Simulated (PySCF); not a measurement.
**C2H9N3Si2: density, localisation and related maps**

| atom | x (Å) | y (Å) | z (Å) |
| --- | --- | --- | --- |
| N | -1.6427 | 1.3980 | -2.2953 |
| C | -1.5917 | 0.6203 | -1.4552 |
| Si | -1.5232 | -0.6529 | -0.0749 |
| N | -2.6014 | -0.3932 | 1.2389 |
| N | 0.0393 | -0.4139 | 0.5806 |
| C | 1.2531 | -0.3040 | -0.2082 |
| Si | 2.5515 | 0.7560 | 0.7015 |
| H | -1.8958 | -1.9369 | -0.6799 |
| H | -2.4926 | 0.4337 | 1.8035 |
| H | -3.5775 | -0.5893 | 1.0995 |
| H | 0.2168 | -0.7797 | 1.5035 |
| H | 0.9866 | 0.1568 | -1.1610 |
| H | 1.6570 | -1.2971 | -0.4493 |
| H | 3.7425 | 0.8668 | -0.1399 |
| H | 2.8873 | 0.0764 | 1.9590 |
| H | 1.9832 | 2.0679 | 1.0021 |

Geometry: GFN2-xTB.

The calculation used PBE0/pcSseg-1, SCF density, gas phase, non-relativistic in PySCF.

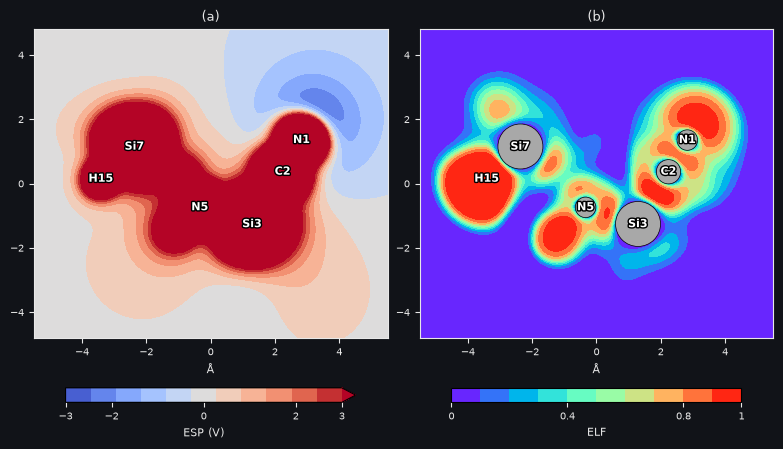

Figure 1. (a) molecular electrostatic potential; (b) electron localisation function on the plane of atoms C2, Si3 and N5. Grey discs cover the atomic cores in the ELF map.

> Describe what can be read from this map.

- The section cuts through N, C, Si and H sites.
- C–N (1.15 Å): the ELF peaks at about 0.85 between the atoms (a short, multiple covalent bond).
- Si–N (1.71 Å): the ELF peaks at about 0.90 between the atoms; a polar covalent bond.
- C–Si (1.88 Å): the ELF peaks at about 1 between the atoms (a shared electron pair).
- Si–H (1.47 Å): the ELF climbs to about 1 towards the hydrogen, as it does in any bond to H.
- The ELF also peaks beside N1, away from the bonds: lone-pair regions.
- In this plane, outside the dense part of the molecule, the potential is most negative (−2.3 V) near N1.

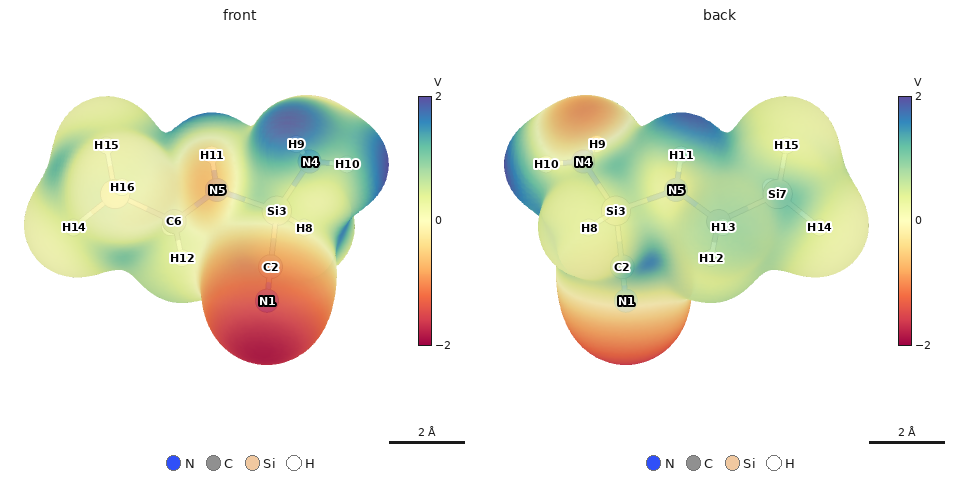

Figure 2. The molecular electrostatic potential painted on the density surface at 0.002 e/bohr³, seen from the front and from behind; red is negative and blue positive.

> Where is the surface potential most negative and most positive?

The most negative region (about −1.9 V) lies over N1, the most positive (about +1.9 V) over H9 and H10. N1 is a likely acceptor of a hydrogen bond.

The PBE0/pcSseg-1 NMR shielding run behind this (16 atoms in its input) needed 59 s on one thread of Arm Neoverse N1, with a peak memory of 0.81 GiB. The host was shared with other jobs, which can slow a run.
